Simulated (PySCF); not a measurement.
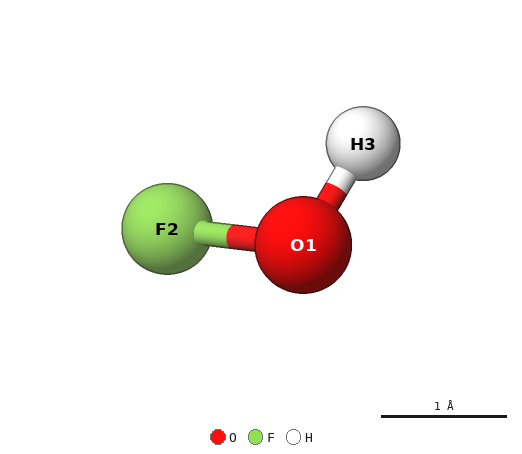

Orthographic view with a scale bar. Computed geometry: PBE0-D3(BJ)/def2-SVP optimisation. No frequency run is at hand to confirm it as a minimum.

Reconstruct the coordinates (Å) as seen: x to the right, y up, z towards the viewer, origin at the mean of the atomic positions.

```xyz
3
FHO
O    0.20  -0.31   0.37
F   -0.88  -0.18  -0.51
H    0.68   0.50   0.14
```

The PBE0-D3(BJ)/def2-SVP geometry optimisation behind this (3 atoms in its input) took 1.5 s of wall time on one thread (processor not recorded).
